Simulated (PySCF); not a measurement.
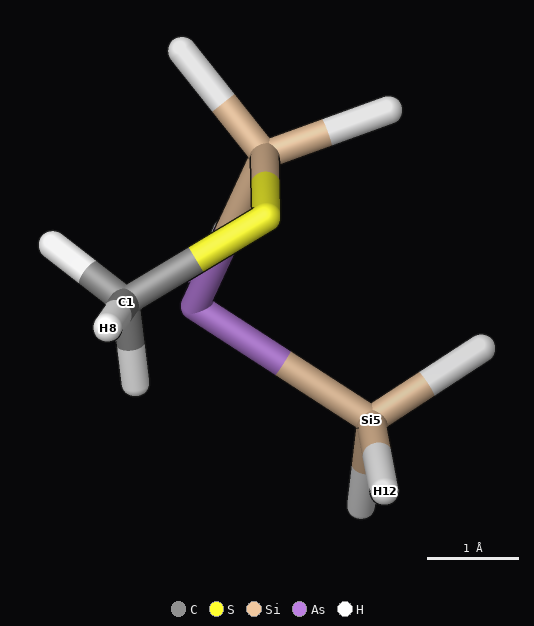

**Figure 1.** The structure as given in the input (stick view, seen at a tilt; atoms are numbered from 1 in the order of the input).

Run report: CH$_{9}$AsSSi$_{2}$, spin–spin coupling calculation

System: CH$_{9}$AsSSi$_{2}$, SMILES CS[SiH2][AsH][SiH3].
Method: PBE0/aug-pcSseg-1 indirect spin-spin coupling, non-relativistic, gas phase (PySCF 2.14.0).

The geometry comes from this level: GFN2-xTB. It belongs to a series of runs on one base structure; here: PBE0/aug-pcSseg-1; conv 1e-07. Figures and captions count atoms from 1; the log counts them from 0 in places.

The input:
```
{"job": {"kind": "j", "xc": "PBE0", "basis": "aug-pcSseg-1", "scf": {"conv": 1e-07}}, "charge": 0, "multiplicity": 1}
C      2.210430     0.766398    -0.867001
S      1.560176     1.413076     0.702372
Si     0.519310    -0.346745     1.389607
As    -0.548173    -1.401743    -0.383994
Si    -2.393526     0.011163    -0.542413
H      1.388474     0.612291    -1.567710
H      2.741674    -0.166066    -0.690685
H      2.893623     1.510823    -1.262053
H     -0.274529     0.199282     2.489866
H      1.560954    -1.218414     1.957039
H     -1.240227    -2.347084     0.556182
H     -1.998762     1.256860    -1.211009
H     -3.001708     0.352424     0.749737
H     -3.418393    -0.642738    -1.366996
```

The first line tells a small driver script what to run in PySCF; the rest is the geometry in Å.

Machine: 1 CPU thread, shared host.

Command:
```bash
OMP_NUM_THREADS=1 python <driver script> task.json out
```

Log:
```
final grid: 108232 points
cycle   1  E = -3255.5941294923  dE = -7.074e-01  |g| = 7.096e-01  |ddm| = 4.639e+00
cycle   2  E = -3255.5966311939  dE = -2.502e-03  |g| = 5.159e-01  |ddm| = 1.194e+00
cycle   3  E = -3255.6230766652  dE = -2.645e-02  |g| = 1.088e-01  |ddm| = 8.115e-01
cycle   4  E = -3255.6255335201  dE = -2.457e-03  |g| = 2.442e-02  |ddm| = 2.493e-01
cycle   5  E = -3255.6257272525  dE = -1.937e-04  |g| = 4.242e-03  |ddm| = 6.174e-02
cycle   6  E = -3255.6257319240  dE = -4.671e-06  |g| = 1.145e-03  |ddm| = 1.027e-02
cycle   7  E = -3255.6257323540  dE = -4.300e-07  |g| = 2.740e-04  |ddm| = 3.549e-03
cycle   8  E = -3255.6257323833  dE = -2.930e-08  |g| = 7.702e-05  |ddm| = 9.209e-04
converged SCF energy = -3255.6257323833

Indirect spin-spin couplings (Hz)
  i      j    bonds     total        FC       PSO       DSO        SD
  0 C    1 S    1     -8.679   -10.959     2.242     0.038         -
  0 C    2 Si   2      1.702     1.431     0.230    -0.023     0.064
  0 C    4 Si   4      0.192     0.181    -0.008     0.012     0.008
  0 C    5 H    1    151.602   149.902     0.823     0.877         -
  0 C    6 H    1    151.322   149.654     0.836     0.832         -
  0 C    7 H    1    148.298   146.698     0.852     0.748         -
  0 C    8 H    3      4.809     5.053     0.153    -0.397         -
  0 C    9 H    3      0.125     0.105     0.022    -0.001         -
  0 C   10 H    4      2.110     2.490     0.158    -0.537         -
  1 S    2 Si   1     16.515    14.899     3.460    -0.025    -1.819
  1 S    4 Si   3     -0.023    -0.037     0.017     0.000    -0.003
  1 S    5 H    2      0.001    -0.367     0.383    -0.015         -
  1 S    6 H    2     -0.004    -0.423     0.446    -0.027         -
  1 S    7 H    2      4.037     3.498     0.570    -0.031         -
  1 S    8 H    2      6.808     6.826    -0.014    -0.004         -
  1 S    9 H    2      1.744     1.828    -0.060    -0.023         -
  1 S   10 H    3      0.615     0.783    -0.023    -0.145         -
  2 Si   4 Si   2     -7.437    -7.327    -0.046     0.001    -0.064
  2 Si   5 H    3     -1.639    -1.662     0.060    -0.083     0.045
  2 Si   6 H    3     -2.695    -2.695     0.126    -0.178     0.052
  2 Si   7 H    3    -10.295   -10.342    -0.187     0.255    -0.022
  2 Si   8 H    1   -206.095  -206.257     0.998    -0.460    -0.377
  2 Si   9 H    1   -204.051  -204.195     0.961    -0.463    -0.354
  2 Si  10 H    2      8.752     8.663     0.227    -0.052    -0.086
  2 Si  11 H    3     -0.279    -0.351     0.025     0.010     0.038
  2 Si  12 H    3     -4.934    -4.939     0.075    -0.110     0.040
  2 Si  13 H    3    -10.410   -10.604    -0.099     0.295    -0.001
  4 Si   8 H    3     -4.772    -4.763     0.024    -0.077     0.043
  4 Si   9 H    3     -7.275    -7.474    -0.114     0.311     0.002
  4 Si  10 H    2      9.259     9.142     0.135     0.048    -0.067
  4 Si  11 H    1   -192.512  -192.516     0.656    -0.333    -0.319
  4 Si  12 H    1   -193.404  -193.435     0.675    -0.323    -0.321
  4 Si  13 H    1   -190.939  -190.960     0.643    -0.312    -0.309
  5 H    6 H    2     -9.740   -10.374     2.565    -1.932         -
  5 H    7 H    2    -12.447   -12.908     2.634    -2.174         -
  5 H    8 H    4     -0.903    -0.235     0.599    -1.267         -
  5 H    9 H    4     -0.154     0.102     0.509    -0.766         -
  5 H   10 H    5     -2.230    -0.089     0.711    -2.852         -
  5 H   11 H    6      0.691     0.030    -0.966     1.627         -
  5 H   12 H    6     -0.389     0.008     0.125    -0.522         -
  5 H   13 H    6     -0.362    -0.006    -0.014    -0.343         -
  6 H    7 H    2    -12.859   -13.236     2.702    -2.325         -
  6 H    8 H    4     -1.074    -0.282     0.703    -1.495         -
  6 H    9 H    4      1.111     0.538    -0.740     1.313         -
  6 H   10 H    5     -1.281    -0.034     0.456    -1.703         -
  6 H   12 H    6     -0.439     0.052     0.479    -0.970         -
  6 H   13 H    6     -0.545    -0.017     0.430    -0.958         -
  7 H    8 H    4      1.831     2.438     0.972    -1.579         -
  7 H    9 H    4     -0.481    -0.282     0.785    -0.983         -
  7 H   10 H    5     -0.921     0.140     0.903    -1.963         -
  7 H   12 H    6     -0.323     0.004     0.510    -0.837         -
  7 H   13 H    6     -0.356    -0.004     0.473    -0.826         -
  8 H    9 H    2      4.379     5.037     0.709    -1.367         -
  8 H   10 H    3      2.125     1.806    -0.062     0.380         -
  8 H   12 H    4      0.826    -0.003    -0.637     1.465         -
  8 H   13 H    4     -0.729    -0.163     0.441    -1.007         -
  9 H   10 H    3      0.027    -0.145     0.004     0.169         -
  9 H   11 H    4     -1.233    -0.454     0.574    -1.353         -
  9 H   12 H    4     -0.615    -0.057     0.424    -0.982         -
  9 H   13 H    4      3.525     4.416     0.602    -1.494         -
 10 H   11 H    3      8.984    10.732     0.982    -2.730         -
 10 H   12 H    3      3.491     3.007    -0.146     0.630         -
 10 H   13 H    3      0.880     0.853     0.097    -0.070         -
 11 H   12 H    2     -1.761    -1.023     0.830    -1.568         -
 11 H   13 H    2     -3.932    -3.189     0.859    -1.602         -
 12 H   13 H    2     -0.406     0.352     0.865    -1.622         -
```

Results in brief:

- outcome: converged
- total energy: −3255.625732 hartree
- HOMO: −6.74 eV
- LUMO: −0.52 eV
- dipole moment: 1.39 D
- wall time: 76 s
- peak memory: 1.1 GiB

Notes:

Settings chosen away from the usual ones: PBE0/aug-pcSseg-1; conv 1e-07. Spin–orbit coupling is left out, which matters for the heavy atoms.

Hardware: one thread of Intel Xeon Platinum 8488C. The machine was shared with other jobs.
